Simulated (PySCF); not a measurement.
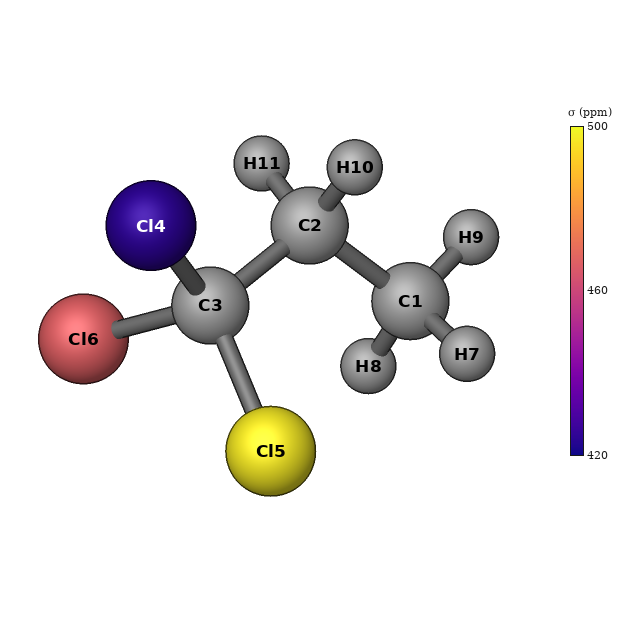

Atoms are coloured by their isotropic NMR shieldings (Cl only, the others grey). Geometry: a distorted geometry made from a computed GFN2-xTB structure, not a minimum. Level of theory: GIAO PBE0/pcSseg-1 NMR shielding, non-relativistic, gas phase (PySCF 2.14.0).

Give the isotropic NMR shieldings of the Cl atoms atom by atom.

| atom | σ (ppm) |
| --- | --- |
| Cl4 | 424.5 |
| Cl5 | 496.9 |
| Cl6 | 467.2 |

Cost: the PBE0/pcSseg-1 NMR shielding run behind this (11 atoms in its input) took 13 s on one thread (processor not recorded).
